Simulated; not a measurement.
CoBi2: single-point calculation

CoBi2 (Fm-3m, 3 atoms in the cell), computed with DFT, PBE, plane waves, PAW, Ueff = 1 eV on Co d.

The structure was made by swapping elements on the sites of another compound; it need not be a known phase. The run did not end well. Figures and captions count atoms from 1; the log counts them from 0 in places.

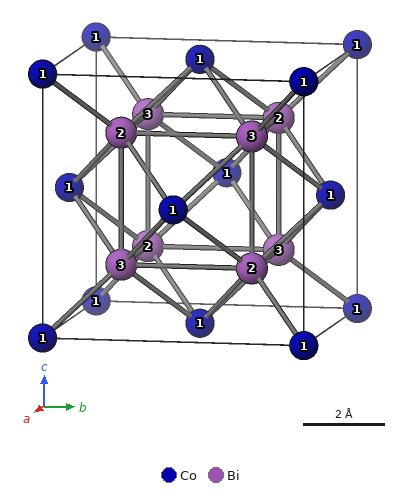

The structure (ball-and-stick view of the cell 4 times as large as that of the calculation, set on its symmetry axes, seen slightly off an axis; atoms are numbered from 1 in the order of the input). Near neighbours in the crystal (not all of them lie inside the picture): Co has 8 Bi at 2.86 Å; Bi has 6 Bi at 3.30 Å and 4 Co at 2.86 Å.

**Input**
```yaml
crystal:
  lattice:
    - [0.0, 3.3019544156, 3.3019544156]
    - [3.3019544156, 0.0, 3.3019544156]
    - [3.3019544156, 3.3019544156, 0.0]
  atoms:
    - { symbol: Co, position: [0.0, 0.0, 0.0], spin: 0.65 }
    - { symbol: Bi, position: [0.25, 0.25, 0.25] }
    - { symbol: Bi, position: [0.75, 0.75, 0.75] }
basis:
  ecutwfc: "600 eV"
kpoints:
  mp_grid: { grid: [12, 12, 12] }
hamiltonian:
  xc: pbe
  hubbard: { sites: [{ species: Co, l: d, u_eff: 1.0 }], double_counting: fll }
scf:
  occupations: { method: gaussian, width: 0.1 }
output:
  forces: true
  eigenvalues: true
  stress: true
magnetization:
  spin_polarized: true
```

Launched with:
```bash
dft run input.yaml --threads 1 --pin off --max-ram 2560MiB --backend cpu --events-out ev --progress --plain --runs-dir out
```

**Log**
```
Co: projections on atomic orbitals take those of the free atom [Ne] 3s2 3p6 3d7 4s2, of charge +0.00 (hamiltonian.pseudopotentials.projection_atoms); the dataset's partial waves leave at most 1.4e-6 of an orbital's norm unspanned inside its sphere
Bi: projections on atomic orbitals take those of the free atom [Xe 4f14] 5d10 6s2 6p3, of charge +0.00 (hamiltonian.pseudopotentials.projection_atoms); the dataset's partial waves leave at most 4.7e-5 of an orbital's norm unspanned inside its sphere
Engine: dft, x86_64-unknown-linux-gnu
Pseudopotentials: kind: paw
Pseudopotential: Co, paw, valence charge 17, recommended cutoff 420 eV (normal), Co.paw
Pseudopotential: Bi, paw, valence charge 15, recommended cutoff 420 eV (normal), Bi.paw
Functional definition: PBE
  parameter kappa = 0.804
  parameter beta = 0.06672455060314922
  exchange = pbe_x(kappa = kappa, mu = beta*pi^2/3)
  correlation = pbe_c(beta = beta)
Crystal: 3 atoms, lattice volume = 72.002 Å³
Basis set: ecut = 600 eV, 2421 PW (Γ), exchange–correlation on 80×80×80 points (8 copies of the dense FFT grid, shifted against one another)
Bands: 29, of which v1, the nominal top of the filled ones, is band 24 counted from 1 (23 counted from 0)
Symmetry: 48 space group operations
Space group: Fm-3m (ITA 225), of the structure as read, at distance tolerance 4.2e-5 Å
Magnetic group: BNS 225.116 (UNI 1618), of the structure as read, at distance tolerance 4.2e-5 Å
k-points: 72 of 1728
Non-local potential: Co, projectors of the file, l = 0: 3, l = 1: 2, l = 2: 3, l = 3: 1
Non-local potential: Bi, projectors of the file, l = 0: 2, l = 1: 2, l = 2: 2, l = 3: 2
PAW form: soft (Blöchl's): semilocal exchange-correlation on the pseudo side does not see the compensation charge
PAW one-centre angular grid: Co, 590 points (default); XC on 64 Gauss nodes
PAW one-centre angular grid: Bi, 590 points (default); XC on 64 Gauss nodes
Initial density: superposition of atomic densities (chi_scale 0.1, normalization cell)
Starting moments: Σ|m| = 0.65 μB on 1 of 3 sites
Initial wavefunctions: pseudopotential atomic-orbital guess
Functional: x = pbe(κ = 0.804, μ = 0.2195149727645171), c = pbe(β = 0.06672455060314922)
SCF iter   1: F=—  HF=-29921.936934 eV  |F-HF|=—  |Δ(HF+E_count)|=         —  Δρ=1.44e-1 (↑9.15e-2 ↓1.44e-1)  dr2=3.96e1  dr2_m=4.71e-1  M=0.106 μB ∫|m|=0.133 μB  β_m=0.30  ethr=3.10e-3  ⟨swp⟩=5.9  Hψ=16580  notcnv=0
preconditioner: auto → Kerker (q_TF=auto, 2.541 Å⁻¹)  [metal: Δε(μ)=0.002 eV  Ē_g=16.835 eV  σ=0.100 eV  W_gap=0.01  n_scr=14 (ndim 8)  ℏωp=27.3 eV  f_vac=0.011  D(μ)=1.71/eV (n_scr^D=14)]
spin=Collinear: Kerker preconditioning applied to the charge; magnetization (m = ρ↑ − ρ↓) channel mixes plain (no charge-response kernel on spin).
SCF iter   2: F=—  HF=-29919.546902 eV  |F-HF|=—  |Δ(HF+E_count)|=    2.39e0  Δρ=9.49e-2 (↑9.16e-2 ↓9.49e-2)  dr2=1.32e1  dr2_m=5.63e-3  M=0.419 μB ∫|m|=0.555 μB  β_m=1.00  ethr=3.10e-3  ⟨swp⟩=4.0  Hψ=10898  notcnv=0  defer=155
SCF iter   3: F=—  HF=-29918.344268 eV  |F-HF|=—  |Δ(HF+E_count)|=    1.20e0  Δρ=3.17e-2 (↑1.79e-2 ↓3.17e-2)  dr2=3.57e0  dr2_m=4.33e-2  M=0.279 μB ∫|m|=0.368 μB  β_m=0.30  ethr=3.10e-3  ⟨swp⟩=2.9  Hψ=9704  notcnv=0  defer=141
SCF iter   4: F=—  HF=-29924.114907 eV  |F-HF|=—  |Δ(HF+E_count)|=    5.77e0  Δρ=2.00e-1 (↑1.86e-1 ↓2.00e-1)  dr2=1.09e2  dr2_m=3.80e-2  M=0.524 μB ∫|m|=0.708 μB  β_m=1.00  ethr=3.10e-3  ⟨swp⟩=3.4  Hψ=9881  notcnv=0  defer=148
SCF iter   5: F=—  HF=-29917.819892 eV  |F-HF|=—  |Δ(HF+E_count)|=    6.30e0  Δρ=1.65e-2 (↑5.16e-3 ↓1.65e-2)  dr2=4.39e-1  dr2_m=2.92e-2  M=0.394 μB ∫|m|=0.502 μB  β_m=0.30  ethr=3.10e-3  ⟨swp⟩=3.2  Hψ=8325  notcnv=0  defer=117
SCF iter   6: F=—  HF=-29917.859400 eV  |F-HF|=—  |Δ(HF+E_count)|=   3.95e-2  Δρ=1.78e-2 (↑1.31e-2 ↓1.78e-2)  dr2=6.66e-1  dr2_m=9.83e-3  M=0.482 μB ∫|m|=0.631 μB  β_m=1.00  ethr=9.35e-4  ⟨swp⟩=2.1  Hψ=5980  notcnv=0  defer=145
SCF iter   7: F=—  HF=-29917.796998 eV  |F-HF|=—  |Δ(HF+E_count)|=   6.24e-2  Δρ=1.07e-2 (↑9.82e-3 ↓1.07e-2)  dr2=1.67e-1  dr2_m=4.51e-4  M=0.467 μB ∫|m|=0.604 μB  β_m=0.30  ethr=9.35e-4  ⟨swp⟩=2.0  Hψ=6213  notcnv=0  defer=147
SCF iter   8: F=—  HF=-29917.845287 eV  |F-HF|=—  |Δ(HF+E_count)|=   4.83e-2  Δρ=1.01e-2 (↑9.68e-3 ↓1.01e-2)  dr2=2.22e-1  dr2_m=2.24e-4  M=0.470 μB ∫|m|=0.604 μB  β_m=1.00  ethr=3.56e-4  ⟨swp⟩=2.0  Hψ=5578  notcnv=0  defer=146
SCF iter   9: F=—  HF=-29917.852428 eV  |F-HF|=—  |Δ(HF+E_count)|=   7.14e-3  Δρ=4.47e-3 (↑4.47e-3 ↓8.00e-4)  dr2=1.09e-2  dr2_m=4.08e-3  M=0.502 μB ∫|m|=0.647 μB  β_m=1.00  ethr=3.56e-4  ⟨swp⟩=2.0  Hψ=4634  notcnv=0  defer=146
SCF iter  10: F=—  HF=-29917.851010 eV  |F-HF|=—  |Δ(HF+E_count)|=   1.42e-3  Δρ=5.40e-3 (↑7.08e-4 ↓5.40e-3)  dr2=1.68e-2  dr2_m=4.26e-3  M=0.538 μB ∫|m|=0.697 μB  β_m=1.00  ethr=2.31e-5  ⟨swp⟩=2.0  Hψ=7403  notcnv=0  defer=146
SCF iter  11: F=—  HF=-29917.855446 eV  |F-HF|=—  |Δ(HF+E_count)|=   4.44e-3  Δρ=5.76e-3 (↑1.58e-3 ↓5.76e-3)  dr2=2.94e-2  dr2_m=2.97e-3  M=0.568 μB ∫|m|=0.739 μB  β_m=1.00  ethr=2.31e-5  ⟨swp⟩=1.7  Hψ=4335  notcnv=0  defer=146
SCF iter  12: F=—  HF=-29917.859152 eV  |F-HF|=—  |Δ(HF+E_count)|=   3.71e-3  Δρ=1.96e-3 (↑8.82e-4 ↓1.96e-3)  dr2=7.27e-4  dr2_m=1.32e-3  M=0.587 μB ∫|m|=0.765 μB  β_m=1.00  ethr=2.31e-5  ⟨swp⟩=2.0  Hψ=7769  notcnv=0  defer=146
SCF iter  13: F=—  HF=-29917.861747 eV  |F-HF|=—  |Δ(HF+E_count)|=   2.60e-3  Δρ=1.55e-3 (↑1.39e-3 ↓1.55e-3)  dr2=4.24e-5  dr2_m=1.41e-3  M=0.607 μB ∫|m|=0.793 μB  β_m=1.00  ethr=1.55e-6  ⟨swp⟩=1.8  Hψ=4655  notcnv=0  defer=146
SCF iter  14: F=—  HF=-29917.864012 eV  |F-HF|=—  |Δ(HF+E_count)|=   2.27e-3  Δρ=1.51e-3 (↑1.51e-3 ↓1.26e-3)  dr2=5.24e-5  dr2_m=1.26e-3  M=0.625 μB ∫|m|=0.819 μB  β_m=1.00  ethr=9.01e-8  ⟨swp⟩=2.2  Hψ=7567  notcnv=0  defer=146
SCF iter  15: F=—  HF=-29917.865998 eV  |F-HF|=—  |Δ(HF+E_count)|=   1.99e-3  Δρ=1.59e-3 (↑1.20e-3 ↓1.59e-3)  dr2=1.17e-4  dr2_m=1.28e-3  M=0.643 μB ∫|m|=0.847 μB  β_m=1.00  ethr=9.01e-8  ⟨swp⟩=2.0  Hψ=7648  notcnv=0  defer=146
SCF iter  16: F=—  HF=-29917.867696 eV  |F-HF|=—  |Δ(HF+E_count)|=   1.70e-3  Δρ=1.55e-3 (↑1.01e-3 ↓1.55e-3)  dr2=2.23e-4  dr2_m=1.08e-3  M=0.659 μB ∫|m|=0.872 μB  β_m=0.30  ethr=9.01e-8  ⟨swp⟩=2.0  Hψ=7421  notcnv=0  defer=146
Mixer restart at iter 16: flushing history
spin-set hold released at iteration 16 (site moments' squared step at or under half its running peak, from the soft ceiling on): the magnetisation degrees of freedom join the quasi-Newton model from the next iteration; the mixer history was flushed
SCF iter  17: F=—  HF=-29917.869858 eV  |F-HF|=—  |Δ(HF+E_count)|=   2.16e-3  Δρ=1.94e-3 (↑1.94e-3 ↓1.78e-3)  dr2=2.96e-5  dr2_m=2.28e-3  M=0.671 μB ∫|m|=0.891 μB  β_m=0.65  ethr=9.01e-8  ⟨swp⟩=2.0  Hψ=7562  notcnv=0  defer=144
SCF iter  18: F=—  HF=-29917.873364 eV  |F-HF|=—  |Δ(HF+E_count)|=   3.51e-3  Δρ=3.94e-3 (↑1.81e-3 ↓3.94e-3)  dr2=2.97e-3  dr2_m=5.45e-3  M=0.701 μB ∫|m|=0.941 μB  β_m=0.82  ethr=6.31e-8  ⟨swp⟩=2.5  Hψ=7798  notcnv=0  defer=144
SCF iter  19: F=—  HF=-29917.875590 eV  |F-HF|=—  |Δ(HF+E_count)|=   2.23e-3  Δρ=2.95e-3 (↑2.33e-3 ↓2.95e-3)  dr2=4.17e-4  dr2_m=4.59e-3  M=0.731 μB ∫|m|=0.992 μB  β_m=0.27  ethr=6.31e-8  ⟨swp⟩=2.5  Hψ=8041  notcnv=0  defer=144
SCF iter  20: F=—  HF=-29917.876212 eV  |F-HF|=—  |Δ(HF+E_count)|=   6.21e-4  Δρ=8.12e-4 (↑8.12e-4 ↓2.70e-4)  dr2=1.37e-4  dr2_m=1.86e-4  M=0.747 μB ∫|m|=1.025 μB  β_m=0.73  ethr=6.31e-8  ⟨swp⟩=2.6  Hψ=9192  notcnv=0  defer=142
SCF iter  21: F=—  HF=-29917.878063 eV  |F-HF|=—  |Δ(HF+E_count)|=   1.85e-3  Δρ=5.19e-4 (↑2.27e-4 ↓5.19e-4)  dr2=1.31e-4  dr2_m=4.33e-5  M=0.800 μB ∫|m|=1.124 μB  β_m=0.98  ethr=6.31e-8  ⟨swp⟩=3.2  Hψ=8539  notcnv=0  defer=140
SCF iter  22: F=—  HF=-29917.878066 eV  |F-HF|=—  |Δ(HF+E_count)|=   3.40e-6  Δρ=2.40e-4 (↑4.68e-5 ↓2.40e-4)  dr2=3.15e-5  dr2_m=8.92e-6  M=0.801 μB ∫|m|=1.129 μB  β_m=0.99  ethr=6.31e-8  ⟨swp⟩=2.0  Hψ=7677  notcnv=0  defer=137
SCF iter  23: F=—  HF=-29917.878073 eV  |F-HF|=—  |Δ(HF+E_count)|=   6.91e-6  Δρ=1.98e-4 (↑1.98e-4 ↓1.18e-4)  dr2=5.50e-5  dr2_m=1.10e-6  M=0.796 μB ∫|m|=1.120 μB  β_m=0.93  ethr=6.31e-8  ⟨swp⟩=2.0  Hψ=4890  notcnv=0  defer=137
SCF iter  24: F=—  HF=-29917.878069 eV  |F-HF|=—  |Δ(HF+E_count)|=   3.93e-6  Δρ=1.03e-4 (↑4.30e-5 ↓1.03e-4)  dr2=2.30e-6  dr2_m=3.48e-6  M=0.797 μB ∫|m|=1.121 μB  β_m=0.96  ethr=6.31e-8  ⟨swp⟩=2.0  Hψ=4657  notcnv=0  defer=137
SCF iter  25: F=—  HF=-29917.878071 eV  |F-HF|=—  |Δ(HF+E_count)|=   1.54e-6  Δρ=2.24e-5 (↑2.24e-5 ↓1.66e-5)  dr2=1.01e-6  dr2_m=6.23e-9  M=0.799 μB ∫|m|=1.125 μB  β_m=0.98  ethr=4.89e-9  ⟨swp⟩=2.0  Hψ=5037  notcnv=0  defer=137
SCF iter  26: F=—  HF=-29917.878071 eV  |F-HF|=—  |Δ(HF+E_count)|=   9.35e-9  Δρ=1.56e-5 (↑2.16e-6 ↓1.56e-5)  dr2=1.73e-7  dr2_m=4.05e-8  M=0.798 μB ∫|m|=1.124 μB  β_m=0.99  ethr=2.14e-9  ⟨swp⟩=1.4  Hψ=4147  notcnv=0  defer=137
iter 27 met the thresholds in force, and the SCF goes on: an eigenvalue changes by 0.57 meV, over its tolerance of 0.50 meV (output.eigenvalues, Limitations)
SCF iter  27: F=-29917.878071 eV  HF=-29917.878071 eV  |F-HF|=6.96e-9  |Δ(HF+E_count)|=   2.22e-8  Δρ=2.76e-6 (↑1.59e-6 ↓2.76e-6)  dr2=9.98e-9  dr2_m=2.68e-10  M=0.798 μB ∫|m|=1.124 μB  β_m=1.00  ethr=2.13e-10  ⟨swp⟩=9.7  Hψ=18038  notcnv=0
SCF iter  28: F=-29917.878071 eV  HF=-29917.878071 eV  |F-HF|=5.78e-10  |Δ(HF+E_count)|=  2.36e-10  Δρ=5.88e-7 (↑4.39e-7 ↓5.88e-7)  dr2=7.30e-10  dr2_m=5.53e-12  M=0.798 μB ∫|m|=1.124 μB  ethr=2.12e-11  ⟨swp⟩=1.9  Hψ=9552  notcnv=0
SCF 1 converged in 28 iterations: F = -29917.878071 eV  dr2 = 7.30e-10
  greatest PAW one-centre occupation: 1.002 electrons in one spin orbital (limit 2), on the Co atom at site 0 (counted from 0), in its partial waves of l = 1
Symmetry: 12 space group operations
k-points: 189 of 1728
Initial density: read from a saved state, or passed on in memory by an earlier SCF of this step, an earlier step, the calling program or the single point that the run made first
Starting moments: Σ|m| = 0.65 μB on 1 of 3 sites; this step starts from the density that it was given
SCF iter   1: F=—  HF=-29917.696180 eV  |F-HF|=—  |Δ(HF+E_count)|=         —  Δρ=1.89e-2 (↑1.29e-3 ↓1.89e-2)  dr2=5.56e-2  dr2_m=5.91e-2  M=0.859 μB ∫|m|=1.122 μB  β_m=0.30  ethr=2.13e-6  ⟨swp⟩=1.3  Hψ=79308  notcnv=0
preconditioner: auto → Kerker (q_TF=auto, 2.541 Å⁻¹)  [metal: Δε(μ)=0.009 eV  Ē_g=16.960 eV  σ=0.100 eV  W_gap=0.05  n_scr=14 (ndim 8)  ℏωp=27.3 eV  f_vac=0.035  D(μ)=1.58/eV (n_scr^D=14)]
spin=Collinear: Kerker preconditioning applied to the charge; magnetization (m = ρ↑ − ρ↓) channel mixes plain (no charge-response kernel on spin).
SCF iter   2: F=—  HF=-29917.703321 eV  |F-HF|=—  |Δ(HF+E_count)|=   7.14e-3  Δρ=1.33e-2 (↑1.20e-3 ↓1.33e-2)  dr2=2.59e-2  dr2_m=3.36e-2  M=0.867 μB ∫|m|=1.128 μB  β_m=0.65  ethr=2.13e-6  ⟨swp⟩=1.0  Hψ=49651  notcnv=0
SCF iter   3: F=—  HF=-29917.740868 eV  |F-HF|=—  |Δ(HF+E_count)|=   3.75e-2  Δρ=8.54e-3 (↑6.91e-3 ↓8.54e-3)  dr2=1.13e-1  dr2_m=2.42e-3  M=0.882 μB ∫|m|=1.111 μB  β_m=0.50  ethr=2.13e-6  ⟨swp⟩=1.1  Hψ=38640  notcnv=0
SCF iter   4: F=—  HF=-29917.733728 eV  |F-HF|=—  |Δ(HF+E_count)|=   7.14e-3  Δρ=3.35e-3 (↑1.89e-3 ↓3.35e-3)  dr2=1.21e-2  dr2_m=1.38e-3  M=0.901 μB ∫|m|=1.142 μB  β_m=0.54  ethr=2.13e-6  ⟨swp⟩=1.1  Hψ=35280  notcnv=0
SCF converged after 28 iterations
an eigenvalue changed by more than its tolerance at an iteration that met the thresholds in force, so the SCF went on 1 time: the last check found none over its tolerance
Magnetization: 0.7984 μB (23.8992 up, 23.1008 down)
Absolute magnetization: 1.1267 μB (∫|ρ↑−ρ↓|, with the PAW one-centre terms)
Spin contamination: 0.0946 ħ² per cell (⟨S²⟩ above its minimum at these occupations)
Per-site moments (μB) at R_I (Å): [(0.95305917800648, 1.1795752674947175), (-0.030415815791167252, 1.1795752674947177), (-0.030415815791167235, 1.1795752674947175)]
Free energy (F): -29917.878071 eV
Harris-Foulkes:  -29917.878071 eV  (|F-HF|=5.78e-10)
Internal energy: -29917.869180 eV  (E = F + TS)
E sigma→0 (E₀):  -29917.873626 eV
Entropy (-TS):   -0.008890 eV (-2.963 meV/atom)
Fermi energy:    12.769017 eV
--- Per-component energies (eV) ---
  E_band       = -458.824493
  E_kinetic    = 1059.516636
  E_local      = -6731.297659  (includes V_loc(G=0)·N_el)
  E_nonlocal   = 1584.613465
  E_hartree    = 2598.412064
  E_xc         = -460.194909
  E_vxc        = -492.045792  (∫ρ·V_xc dr)
  E_hubbard    = 0.663449  (on-site DFT+U / exact-exchange correction)
  E_vhub       = -2.701987  (the Hubbard potential's part of the band-sum identity)
  E_paw        = -22849.212497  (= ΣΔE_a)
  E_vpaw       = -1073.731635  (= ΣTr[D̂ρ^β])
  E_aug_tail   = -0.000145  (compensation charges beyond the density's cutoff)
  E_ewald      = -5120.369584
  E_smearing   = -0.008890  (= −TS)
  E_closure    = 0.000000  (closes the sum)
  Σ components = -29917.878071   (vs F -29917.878071, Δ=0.00e0)
--- Forces (eV/Å), atoms counted from 1 ---
  atom   1  Co    -0.00000000     0.00000000    -0.00000000
  atom   2  Bi     0.00000000     0.00000000     0.00000000
  atom   3  Bi     0.00000000    -0.00000000    -0.00000000
  max |Σ_I F_I| component: 9.25e-18 eV/Å
--- Stress (GPa, compression-positive) ---
        0.736606       0.000000       0.000000
        0.000000       0.736606      -0.000000
        0.000000       0.000000       0.736606
  P = ⅓ Tr σ = 0.7366 GPa (7.366 kbar)
--- Band table (eV; the first three rows and the last of 144) ---
  k-point 0 ↑: bands = ["-81.7660", "-45.0896", "-45.0896", "-45.0896", "-10.0996", "-10.0996", "-9.9776", "-9.9776", "-9.9776", "-9.8178", "-9.8178", "-9.8178", "-9.7037", "-9.7037", "-0.5646", "5.0056", "9.3746", "9.3746", "9.3746", "11.3050", "11.3050", "13.4285", "13.4285", "13.4285", "14.7269", "14.7269", "14.7269", "16.6659", "16.8199"]
  k-point 1 ↑: bands = ["-81.7659", "-45.0896", "-45.0896", "-45.0896", "-10.0931", "-10.0931", "-9.9752", "-9.9746", "-9.9746", "-9.8203", "-9.8203", "-9.8202", "-9.7107", "-9.7107", "-0.4994", "4.8222", "9.4070", "9.4070", "9.5497", "11.2854", "11.2854", "12.9894", "13.3143", "13.3143", "14.5045", "14.6739", "14.6739", "16.6837", "16.9446"]
  k-point 2 ↑: bands = ["-81.7659", "-45.0896", "-45.0896", "-45.0896", "-10.0740", "-10.0740", "-9.9680", "-9.9659", "-9.9659", "-9.8275", "-9.8275", "-9.8273", "-9.7313", "-9.7313", "-0.3052", "4.3477", "9.5009", "9.5009", "9.9897", "11.2351", "11.2351", "12.1433", "13.0260", "13.0260", "14.0462", "14.5082", "14.5082", "16.7313", "17.3437"]
  k-point 71 ↓: bands = ["-80.6680", "-44.0147", "-44.0147", "-44.0146", "-10.0193", "-10.0193", "-9.9553", "-9.9469", "-9.8966", "-9.8966", "-9.8585", "-9.8526", "-9.8065", "-9.8065", "1.9886", "1.9886", "7.3896", "7.9630", "11.2859", "11.2859", "11.8838", "12.1622", "12.1678", "13.8220", "13.8220", "17.0625", "17.5203", "17.9531", "18.7409"]
Occupation matrices written to [file]
Error: SIGTERM received: cancelled ahead of the end of the searches for a lower state and the checks behind the self-consistent cycle: the result that stood is reported, with what was made of it, and may lie above the state on which the run would have ended. A resume of [file] goes on from the state saved last, or from a result that was left at `state.next`, and makes the searches and checks that nothing else bars: give the resume the same folder of runs
Name the folder of runs with --runs-dir
```

**Outcome**

- outcome: stopped at the time limit
- space group (tolerance 0.01 Å): Fm-3m (225)
- electrons treated: 47
- free energy: −29917.8781 eV
- Fermi energy: 12.769 eV
- net moment of the cell: 0.80 μB
- integrated absolute moment: 1.13 μB
- pressure: 0.74 GPa
- largest force (length of the vector): under 0.001 eV/Å
- hardware: 1 thread of Intel Xeon (Sapphire Rapids), 176 GiB of memory available, shared host
- wall time: 1.9 min
- peak memory: 1.3 GiB

**What went wrong**

Settings chosen away from the usual ones: hamiltonian.hubbard set to {"sites": [{"species": "Co", "l": "d", "u_eff": 1.0}], "double_counting": "fll"}; basis.ecutwfc set to 600 eV (from 420). The run was cut off by its time limit, so the output is incomplete. Notes on the run: the search outside the symmetry group is no proof of a minimum.
